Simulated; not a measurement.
# What LaH3 (model cell, started as ReO3 type) distorts into

Which phase does LaH3 (model cell, started as ReO3 type) fall into along its unstable mode, and how much energy does it gain?

Method: DFT PBE, scalar-relativistic, plane waves, PAW.

The structure was built from a prototype and need not be the compound's stable phase.

## (1) Starting point

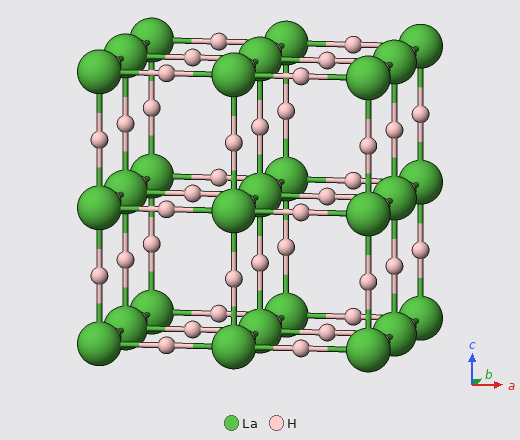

Start, viewed slightly off an axis; lanthanum green, hydrogen pink. 2×2×2 cells are drawn. Some periodic images of atoms are drawn too.

## (2) Phonons on a q mesh

The cell comes from relaxations at this level that are not shown. Stability and thermal properties need the whole zone. Linear response on a 4×4×4 q mesh gives force constants as far as a supercell of that size would, and the tensors from the zone-centre run are typed in so that the long-range dipole term is interpolated apart.

The input, input.yaml:

```yaml
crystal:
  lattice:
    - [4.6307254112, 0.0, 0.0]
    - [0.0, 4.6307254112, 0.0]
    - [0.0, 0.0, 4.6307254112]
  atoms:
    - { symbol: La, position: [0.0, 0.0, 0.0] }
    - { symbol: H, position: [0.5, 0.0, 0.0] }
    - { symbol: H, position: [0.0, 0.5, 0.0] }
    - { symbol: H, position: [0.0, 0.0, 0.5] }
kpoints:
  mp_grid: { grid: [8, 8, 8] }
hamiltonian:
  xc: pbe
scf:
  occupations: { method: fixed }
output:
  eigenvalues: true
phonons:
  method: dfpt
  qmesh: [4, 4, 4]
  temperatures: { t_max: 1000, t_step: 50 }
  qpath:
    path:
      - [[0.0, 0.0, 0.0], [0.0, 0.5, 0.0], [0.5, 0.5, 0.0], [0.0, 0.0, 0.0], [0.5, 0.5, 0.5], [0.0, 0.5, 0.0]]
      - [[0.5, 0.5, 0.5], [0.5, 0.5, 0.0]]
    npoints: 10
  non_analytic_term:
    high_frequency_dielectric_tensor: [[3.1192, 0.0, 0.0], [0.0, 3.1192, 0.0], [0.0, 0.0, 3.1192]]
    born_effective_charges:
      - { species: La, tensor: [[3.2115, 0.0, 0.0], [0.0, 3.2115, 0.0], [0.0, 0.0, 3.2115]] }
      - { species: H, tensor: [[-1.8968, 0.0, 0.0], [0.0, -0.6573, 0.0], [0.0, 0.0, -0.6573]] }
      - { species: H, tensor: [[-0.6573, 0.0, 0.0], [0.0, -1.8968, 0.0], [0.0, 0.0, -0.6573]] }
      - { species: H, tensor: [[-0.6573, 0.0, 0.0], [0.0, -0.6573, 0.0], [0.0, 0.0, -1.8968]] }
    source: "zone-centre run at this cell"
```

Started as:

```
$ dft run input.yaml --threads 4 --pin off --max-ram 7168MiB --backend cpu --events-out ev --progress --plain --runs-dir out
```

Numbers of over 12 decimals in the logs are rounded to 6 here.

Output:

```text
Engine: dft, aarch64-unknown-linux-gnu
Pseudopotentials: kind: paw
Pseudopotential: La, paw, valence charge 11, recommended cutoff 420 eV (normal), La.paw
Pseudopotential: H, paw, valence charge 1, recommended cutoff 420 eV (normal), H.paw
Functional definition: PBE
  parameter kappa = 0.804
  parameter beta = 0.066725
  exchange = pbe_x(kappa = kappa, mu = beta*pi^2/3)
  correlation = pbe_c(beta = beta)
Crystal: 4 atoms, lattice volume = 99.300 Å³
Basis set: ecut = 420 eV, 1935 PW (Γ), exchange–correlation on 64×64×64 points (8 copies of the dense FFT grid, shifted against one another)
Bands: 11, of which v1, the nominal top of the filled ones, is band 7 counted from 1 (6 counted from 0)
Symmetry: 48 space group operations
k-points: 35 of 512
Non-local potential: La, projectors of the file, l = 0: 3, l = 1: 2, l = 2: 2, l = 3: 3
Non-local potential: H, projectors of the file, l = 0: 2, l = 1: 1
PAW form: soft (Blöchl's): semilocal exchange-correlation on the pseudo side does not see the compensation charge
PAW one-centre angular grid: La, 590 points (default); XC on 64 Gauss nodes
PAW one-centre angular grid: H, 110 points (default); XC on 64 Gauss nodes
Initial density: superposition of atomic densities (neutral atoms: chi_scale 0, normalization atom), corrected by the library's trained network
Initial wavefunctions: pseudopotential atomic-orbital guess
Functional: x = pbe(κ = 0.804, μ = 0.219515), c = pbe(β = 0.066725)
SCF iter   1: F=—  HF=-6298.239730 eV  |F-HF|=—  |Δ(HF+E_count)|=         —  Δρ=7.32e-3  dr2=6.16e-2  ethr=1.77e-3  ⟨swp⟩=3.1  Hψ=1838  notcnv=0  defer=2
preconditioner: auto → Resta (q_TF=auto, 1.968 Å⁻¹)  ε∞=5.1  [insulator: Δε(μ)=2.283 eV  Ē_g=4.520 eV  n_scr=18 (ndim 8)  ℏωp=9.1 eV  f_vac=0.145  ε∞_Penn≈5.1  vacuum switching on, ρ_ref=1.5e-3 e/Å³]
SCF iter   2: F=—  HF=-6298.223978 eV  |F-HF|=—  |Δ(HF+E_count)|=   1.58e-2  Δρ=2.84e-3  dr2=1.20e-2  ethr=4.40e-4  ⟨swp⟩=3.8  Hψ=1022  notcnv=0  defer=31
SCF iter   3: F=—  HF=-6298.222455 eV  |F-HF|=—  |Δ(HF+E_count)|=   1.52e-3  Δρ=8.46e-4  dr2=2.02e-3  ethr=8.54e-5  ⟨swp⟩=2.5  Hψ=598  notcnv=0  defer=46
SCF iter   4: F=—  HF=-6298.222664 eV  |F-HF|=—  |Δ(HF+E_count)|=   2.08e-4  Δρ=1.99e-4  dr2=7.90e-5  ethr=1.45e-5  ⟨swp⟩=2.7  Hψ=624  notcnv=0  defer=55
SCF iter   5: F=—  HF=-6298.222817 eV  |F-HF|=—  |Δ(HF+E_count)|=   1.54e-4  Δρ=6.40e-5  dr2=5.81e-6  ethr=5.64e-7  ⟨swp⟩=2.3  Hψ=654  notcnv=0  defer=56
SCF iter   6: F=—  HF=-6298.222834 eV  |F-HF|=—  |Δ(HF+E_count)|=   1.62e-5  Δρ=1.17e-5  dr2=2.56e-7  ethr=4.15e-8  ⟨swp⟩=2.5  Hψ=641  notcnv=0  defer=20
SCF iter   7: F=—  HF=-6298.222835 eV  |F-HF|=—  |Δ(HF+E_count)|=   1.16e-6  Δρ=2.93e-6  dr2=9.71e-9  ethr=1.83e-9  ⟨swp⟩=2.0  Hψ=497  notcnv=0  defer=1
SCF iter   8: F=—  HF=-6298.222835 eV  |F-HF|=—  |Δ(HF+E_count)|=   6.75e-8  Δρ=4.34e-7  dr2=2.35e-10  ethr=6.93e-11  ⟨swp⟩=2.0  Hψ=534  notcnv=0  defer=1
SCF iter   9: F=-6298.222835 eV  HF=-6298.222835 eV  |F-HF|=5.64e-11  |Δ(HF+E_count)|=   2.01e-9  Δρ=8.29e-8  dr2=5.71e-12  ethr=1.00e-12  ⟨swp⟩=5.6  Hψ=2469  notcnv=0
SCF 1 converged in 9 iterations: F = -6298.222835 eV  dr2 = 5.71e-12
  greatest PAW one-centre occupation: 0.973 electrons in one spin orbital (limit 2), on the La atom at site 0 (counted from 0), in its partial waves of l = 0
NSCF: frozen V_eff on 35 k-points
NSCF: frozen V_eff on 125 k-points
DFPT response loops at q = (0, 0, 0) (fractional): preconditioner auto → none (the input reference at scf.mixing.eps_inf says where Resta's filter doesn't serve); β = 0.50; Broyden in place of MSR1
NSCF: frozen V_eff on 400 k-points
DFPT response loops at q = (0, 0, 0.25) (fractional): mixed as the last ones told, above
NSCF: frozen V_eff on 250 k-points
DFPT response loops at q = (0, 0, -0.5) (fractional): mixed as the last ones told, above
NSCF: frozen V_eff on 640 k-points
DFPT response loops at q = (0, 0.25, 0.25) (fractional): mixed as the last ones told, above
NSCF: frozen V_eff on 400 k-points
DFPT response loops at q = (0, 0.25, -0.5) (fractional): mixed as the last ones told, above
NSCF: frozen V_eff on 250 k-points
DFPT response loops at q = (0, -0.5, -0.5) (fractional): mixed as the last ones told, above
NSCF: frozen V_eff on 1024 k-points
DFPT response loops at q = (0.25, 0.25, 0.25) (fractional): mixed as the last ones told, above
NSCF: frozen V_eff on 640 k-points
DFPT response loops at q = (0.25, 0.25, -0.5) (fractional): mixed as the last ones told, above
NSCF: frozen V_eff on 400 k-points
DFPT response loops at q = (0.25, -0.5, -0.5) (fractional): mixed as the last ones told, above
NSCF: frozen V_eff on 250 k-points
DFPT response loops at q = (-0.5, -0.5, -0.5) (fractional): mixed as the last ones told, above
SCF converged after 9 iterations
Free energy (F): -6298.222835 eV
Harris-Foulkes:  -6298.222835 eV  (|F-HF|=5.64e-11)
Internal energy: -6298.222835 eV  (E = F + TS)
E sigma→0 (E₀):  -6298.222835 eV
Fermi energy:    0.765090 eV
--- Per-component energies (eV) ---
  E_band       = -150.419345
  E_kinetic    = 229.224186
  E_local      = -731.428249  (includes V_loc(G=0)·N_el)
  E_nonlocal   = 101.055828
  E_hartree    = 248.618743
  E_xc         = -164.527509
  E_vxc        = -179.675630  (∫ρ·V_xc dr)
  E_paw        = -5418.868563  (= ΣΔE_a)
  E_vpaw       = -66.829240  (= ΣTr[D̂ρ^β])
  E_aug_tail   = -0.003717  (compensation charges beyond the density's cutoff)
  E_ewald      = -562.293553
  E_smearing   = -0.000000  (= −TS)
  E_closure    = 0.000000  (closes the sum)
  Σ components = -6298.222835   (vs F -6298.222835, Δ=0.00e0)
--- Band table (eV; the first three rows and the last of 35) ---
  k-point 0: bands = [... 3 lower, -14.3197, -1.8632, -1.2082, -1.2082, 3.9834, 3.9834, 3.9834, 4.0046]
  k-point 1: bands = [... 3 lower, -14.3185, -1.7712, -1.1973, -1.0607, 3.9757, 3.9858, 3.9871, 3.9871]
  k-point 2: bands = [... 3 lower, -14.3157, -1.6185, -1.1705, -0.5729, 3.9364, 3.9564, 3.9932, 3.9932]
  k-point 34: bands = [... 3 lower, -14.4902, 0.7651, 0.7651, 0.7651, 3.3175, 3.3175, 3.3175, 3.9511]
--- Phonons (Γ-DFPT): 3 representative perturbations + reference (Σ response iterations 9) ---
  ASR residual: 1.078e-4 → 0.000e0 eV/Å²; symmetrization residual: 1.083e-7 eV/Å²
  ASR residual per site (eV/Å²): 1.08e-4 1.49e-5 1.49e-5 1.49e-5
  Γ frequencies (cm⁻¹): -254.33 -254.33 -254.33 0.00 0.00 0.00 46.31 46.31 46.31 1140.25 1140.25 1140.25
--- Phonons (arbitrary-q DFPT): 10 irreducible q on the 4×4×4 mesh ---
  q = [0.0000, 0.0000, 0.0000] (star 1, of the zone-centre solve; hermiticity 4.53e-8, symmetrization 1.58e-12): -254.33 -254.33 -254.33 -0.00 0.00 0.00 46.31 46.31 46.31 1140.25 1140.25 1140.25
  q = [0.0000, 0.0000, 0.2500] (star 6, 7 solved perturbations in 1240 linear systems a pass and spin channel, the states on 200 of 512 k-point pairs; hermiticity 2.96e-8, symmetrization 1.66e-13): -204.23 -204.23 -189.46 -20.21 -20.21 79.09 224.70 224.70 403.22 1139.84 1139.84 1429.23
  q = [0.0000, 0.0000, -0.5000] (star 3, 7 solved perturbations in 775 linear systems a pass and spin channel, the states on 125 of 512 k-point pairs; hermiticity 2.73e-8, symmetrization 6.38e-10): -200.16 -200.16 -92.74 -28.21 -28.21 104.92 338.60 338.60 456.46 1139.42 1139.42 1470.03
  q = [0.0000, 0.2500, 0.2500] (star 12, 7 solved perturbations in 1960 linear systems a pass and spin channel, the states on 320 of 512 k-point pairs; hermiticity 4.23e-8, symmetrization 1.73e-14): -163.27 -29.14 49.23 79.02 154.37 157.65 200.97 237.03 480.61 1139.47 1254.51 1448.08
  q = [0.0000, 0.2500, -0.5000] (star 12, 12 solved perturbations on 200 of 512 k-point pairs; hermiticity 2.85e-8, symmetrization 1.09e-8): -43.80 -35.97 35.85 106.40 148.16 191.42 292.91 333.31 533.14 1139.09 1281.25 1482.53
  q = [0.0000, -0.5000, -0.5000] (star 3, 7 solved perturbations in 775 linear systems a pass and spin channel, the states on 125 of 512 k-point pairs; hermiticity 1.43e-8, symmetrization 5.11e-9): -40.24 92.48 92.48 136.80 259.61 259.61 327.94 327.94 581.88 1138.76 1340.81 1505.29
  q = [0.2500, 0.2500, 0.2500] (star 8, 3 solved perturbations in 1088 linear systems a pass and spin channel, the states on 512 of 512 k-point pairs; hermiticity 2.81e-8, symmetrization 4.43e-14): -148.79 12.80 12.80 88.25 88.25 91.66 382.44 382.44 493.80 1254.34 1254.34 1465.80
  q = [0.2500, 0.2500, -0.5000] (star 12, 7 solved perturbations in 1960 linear systems a pass and spin channel, the states on 320 of 512 k-point pairs; hermiticity 3.13e-8, symmetrization 3.22e-9): -88.99 14.25 84.52 87.04 107.01 182.46 398.87 464.19 533.56 1254.18 1295.80 1495.48
  q = [0.2500, -0.5000, -0.5000] (star 6, 7 solved perturbations in 1240 linear systems a pass and spin channel, the states on 200 of 512 k-point pairs; hermiticity 2.03e-8, symmetrization 1.33e-9): 82.64 90.56 90.56 133.40 142.98 142.98 480.93 480.93 566.29 1270.79 1340.73 1516.71
  q = [-0.5000, -0.5000, -0.5000] (star 1, 3 solved perturbations in 275 linear systems a pass and spin channel, the states on 125 of 512 k-point pairs; hermiticity 7.76e-9, symmetrization 3.87e-9): 121.10 121.10 121.10 129.91 129.91 129.91 550.23 550.23 550.23 1340.65 1340.65 1534.21
  sum rule: each row above includes the acoustic sum rule's correction from the zone centre's row sums; it moved no ω² by more than (2.00 cm⁻¹)²
  mesh force constants: q→R imaginary residual 4.02e-43; ASR residual 1.078e-4 → 0.000e0 eV/Å²; symmetrization residual 5.329e-15 eV/Å²
  interpolated dispersion: 63 rows × 12 modes
  density of states and harmonic sums: on the 16×16×16 q-mesh, interpolated from the force constants of a 4×4×4 supercell (with the dipole–dipole term of supplied tensors)
  largest difference from the sums on the solved wave vectors: F 1.02e-2 eV, S 1.62e-5 and C_V 6.70e-6 eV/K
  zero-point energy: 0.342837 eV/cell   skipped modes (ω ≤ 0): 325, of them read as no rigid motion or as one in doubt: 322 (1.875e0 modes/cell left out, lowest -254.33 cm⁻¹)   left out of the sums: 1.56e-1 of the cell's modes: C_V's classical limit lies that fraction below 3 k_B per atom; for a crystal, a wire or a layer, F and S can be off by more, and a phonons.interpolated_qmesh denser along its periods is the remedy for the sampling
```

Run time: 3.6 min. Hardware: 4 threads of Arm Neoverse V2, shared host; peak memory 1.5 GiB; 14 min of CPU time.

In the SCF lines HF is the Harris–Foulkes energy and dr2 the Hartree energy of the density residual, in eV; the loop may stop once dr2 is under the threshold and the program's other checks hold. Hψ counts applications of the Hamiltonian.

This step gave:

```
gap on the k-mesh                                       : 2.199 eV
volume per atom                                         : 24.82 Å³
sum-rule residual before enforcement                    : 1.08e-4 eV/Å²
lowest frequency on the path                            : -254.3 cm⁻¹
point group                                             : m-3m
highest frequency on the path or at a solved wavevector : 1534 cm⁻¹
highest optical mode at the zone centre (no LO-TO term) : 1140 cm⁻¹
lowest optical zone-centre mode                         : -254.3 cm⁻¹
lowest mode on the q mesh (acoustic modes at Γ apart)   : -254.3 cm⁻¹
```

Frequencies (cm⁻¹) solved at each irreducible wavevector; negative means imaginary. Frequencies by wavevector, by row:

```csv
q in reciprocal lattice units,star,mode 1,mode 2,mode 3,mode 4,mode 10,mode 11,mode 12
0 0 0,1,-254.3,-254.3,-254.3,0,1140,1140,1140
0 0 0.25,6,-204.2,-204.2,-189.5,-20.2,1140,1140,1429
0 0 -0.5,3,-200.2,-200.2,-92.7,-28.2,1139,1139,1470
0 0.25 0.25,12,-163.3,-29.1,49.2,79,1140,1254,1448
0 0.25 -0.5,12,-43.8,-36,35.9,106.4,1139,1281,1482
0 -0.5 -0.5,3,-40.2,92.5,92.5,136.8,1139,1341,1505
0.25 0.25 0.25,8,-148.8,12.8,12.8,88.2,1254,1254,1466
0.25 0.25 -0.5,12,-89,14.2,84.5,87,1254,1296,1496
0.25 -0.5 -0.5,6,82.6,90.6,90.6,133.4,1271,1341,1517
-0.5 -0.5 -0.5,1,121.1,121.1,121.1,129.9,1341,1341,1534
```

Interpolated from a 4×4×4 q mesh, with the LO-TO term (at Γ the limit along the path; where Γ stands inside the path, tables give the limit on arrival). Phonon branches along the path, in cm⁻¹:

```csv
point,branch 1,branch 2,branch 3,branch 4,branch 9,branch 10,branch 11,branch 12
Γ,-254,-254,-254,0,321,1140,1140,1384
X,-200,-200,-93,-28,456,1139,1139,1470
M,-40,92,92,137,582,1139,1341,1505
Γ,-254,-254,-254,0,321,1140,1140,1384
R,121,121,121,130,550,1341,1341,1534
X,-200,-200,-93,-28,456,1139,1139,1470
jump to R,121,121,121,130,550,1341,1341,1534
M,-40,92,92,137,582,1139,1341,1505
```

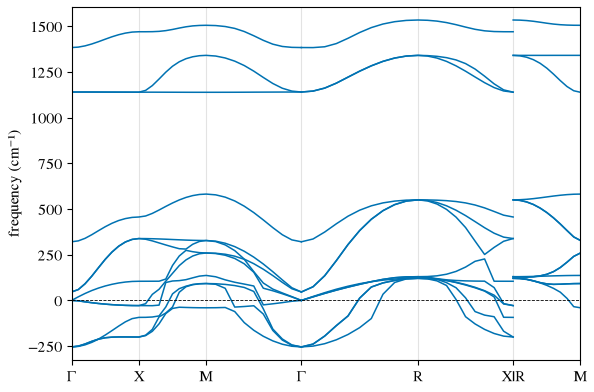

Phonon branches along the path.

Symmetry leaves 10 wavevectors to solve. The lowest mode among them, the acoustic zeros apart, lies at Γ and is imaginary, 254.3i cm⁻¹, so the energy falls along it.

## (3) The mode frozen in, largest atomic shift 0 Å

The mode followed lies at Γ with frequency 254.3i cm⁻¹ and is 3-fold degenerate, the softest among the wavevectors solved. At small amplitude the distorted cell has space group no. 115 by a symmetry search on the positions. The undistorted cell that holds it gives the zero of energy on the same k mesh.

input.yaml, the sections that differ from step 2:

```yaml
scf:
  occupations: { method: gaussian, width: 0.02 }
output:
  forces: true
  stress: true
  eigenvalues: true
# crystal, kpoints, hamiltonian: as in step 2
# phonons: removed
```

Output:

```text
[...]
Crystal: 4 atoms, lattice volume = 99.300 Å³
Basis set: ecut = 420 eV, 1935 PW (Γ), exchange–correlation on 64×64×64 points (8 copies of the dense FFT grid, shifted against one another)
Bands: 11, of which v1, the nominal top of the filled ones, is band 7 counted from 1 (6 counted from 0)
Symmetry: 48 space group operations
[...]
k-points: 35 of 512
[...]
--- Band table (eV; the first three rows and the last of 35) ---
  k-point 0: bands = [... 3 lower, -14.3197, -1.8631, -1.2082, -1.2082, 3.9835, 3.9835, 3.9835, 4.0046]
  k-point 1: bands = [... 3 lower, -14.3185, -1.7711, -1.1972, -1.0606, 3.9757, 3.9858, 3.9871, 3.9871]
  k-point 2: bands = [... 3 lower, -14.3157, -1.6184, -1.1705, -0.5729, 3.9364, 3.9564, 3.9932, 3.9932]
  k-point 34: bands = [... 3 lower, -14.4902, 0.7651, 0.7651, 0.7651, 3.3176, 3.3176, 3.3176, 3.9512]
[key lines of the parts left out:]
SCF converged after 7 iterations
Free energy (F): -6298.222835 eV
Fermi energy:    1.864364 eV
P = ⅓ Tr σ = -0.0038 GPa (-0.038 kbar)
```

Wall time 0.65 s (4 threads); peak memory 0.37 GiB; 2.1 s of CPU time.

Numbers from this step:

| Item | Value |
| --- | --- |
| pressure | -0.003839 GPa |
| energy from the undistorted cell | 0 meV/atom |

At this level the gap is 2.20 eV on the k-mesh of the self-consistent run, which can miss the band edges.

## (4) The mode frozen in, largest atomic shift 0.32 Å

The atoms are moved along the unstable eigenvector, the largest shift by 0.32 Å, with the cell fixed.

input.yaml, the sections that differ from step 3:

```yaml
crystal:
  lattice:
    - [4.6307254112, 0.0, 0.0]
    - [0.0, 4.6307254112, 0.0]
    - [0.0, 0.0, 4.6307254112]
  atoms:
    - { symbol: La, position: [0.0, 0.0, 0.0] }
    - { symbol: H, position: [0.5, 0.0691036439, 0.0] }
    - { symbol: H, position: [0.0, 0.5, 0.0] }
    - { symbol: H, position: [0.0, -0.0691036439, 0.5] }
# kpoints, hamiltonian, scf, output: as in step 3
```

Output:

```text
[...]
Crystal: 4 atoms, lattice volume = 99.300 Å³
Basis set: ecut = 420 eV, 1935 PW (Γ), exchange–correlation on 64×64×64 points (8 copies of the dense FFT grid, shifted against one another)
Bands: 11, of which v1, the nominal top of the filled ones, is band 7 counted from 1 (6 counted from 0)
Symmetry: 8 space group operations
[...]
k-points: 75 of 512 (time reversal used)
[...]
--- Band table (eV; the first three rows and the last of 75) ---
  k-point 0: bands = [... 3 lower, -14.3510, -1.8717, -1.1313, -1.0879, 3.8959, 3.9049, 3.9049, 3.9342]
  k-point 1: bands = [... 3 lower, -14.3493, -1.7822, -1.0913, -0.9799, 3.8905, 3.9044, 3.9111, 3.9200]
  k-point 2: bands = [... 3 lower, -14.3462, -1.6224, -1.0608, -0.5426, 3.8594, 3.8879, 3.9145, 3.9251]
  k-point 74: bands = [... 3 lower, -14.5164, 0.6135, 0.6135, 0.8105, 3.2942, 3.4438, 3.4438, 3.8747]
[key lines of the parts left out:]
SCF converged after 7 iterations
Free energy (F): -6298.236287 eV
Fermi energy:    1.874199 eV
P = ⅓ Tr σ = -0.6882 GPa (-6.882 kbar)
```

It took 1.8 s on 4 threads; peak memory 0.44 GiB.

Numbers from this step:

| Item | Value |
| --- | --- |
| pressure | -0.6882 GPa |
| gap on the k-mesh | 2.127 eV |
| energy from the undistorted cell | -3.363 meV/atom |

The energy, extrapolated to zero smearing, is -3.36 meV/atom against the undistorted cell.

The run ends at a pressure of -0.69 GPa, with forces up to 0.011 eV/Å.

## (5) Energy along the mode, all amplitudes (two of the runs are shown above)

An imaginary frequency means negative curvature, so the energy should fall and then rise again as anharmonic terms take over.

Numbers from this step:

| Quantity | Value |
| --- | --- |
| depth at the lowest point sampled | 3.363 meV/atom |
| largest atomic shift at that point | 0.32 Å |

Table of energy from the parent by largest atomic shift:

```csv
largest atomic shift (Å),energy from the parent (meV/atom)
0.000,0
0.040,-0.095
0.080,-0.372
0.140,-1.06
0.220,-2.25
0.320,-3.36
0.450,-2.16
0.600,6.57
```

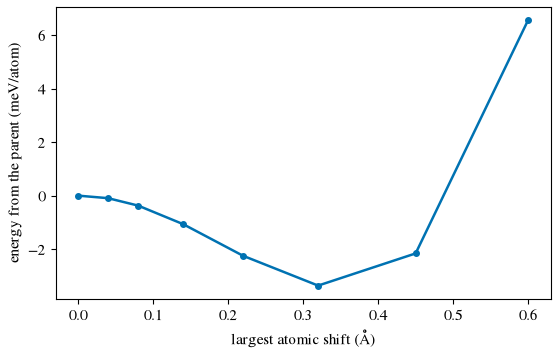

Energy from the parent, plotted against largest atomic shift.

Displacement at unit largest shift by atom:

```csv
atom,x (Å),y (Å),z (Å),size
La1,0.00,0.00,0.00,0.00
H2,0.00,1.00,0.00,1.00
H3,0.00,0.00,0.00,0.00
H4,0.00,-1.00,0.00,1.00
```

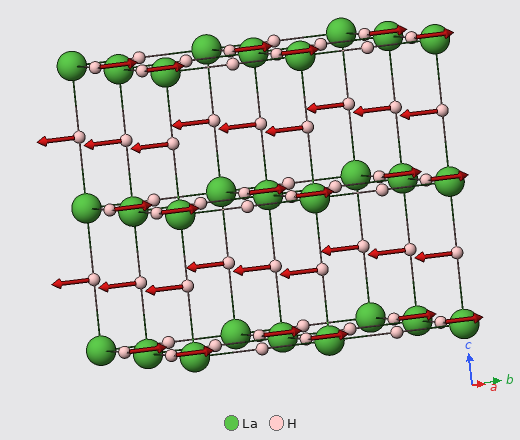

Displacement at unit largest shift as arrows, the longest 1 Å. 2×2×2 cells are drawn. Some periodic images of atoms are drawn too.

The lowest of the steps tried is at 0.32 Å, 3.36 meV/atom below the parent; the bottom of the well need not coincide with a step.

(Part 1 of 3 ends here.)

[Logs are printed without paths, hosts, clocks, repeated set-up lines and the standing remarks that a program may print on its own settings, such as how far it seeks lower states.]

[Hosts, paths, dates, database ids (printed as entryN), source tags and the programs' standing remarks are cut or masked in the printed files.]
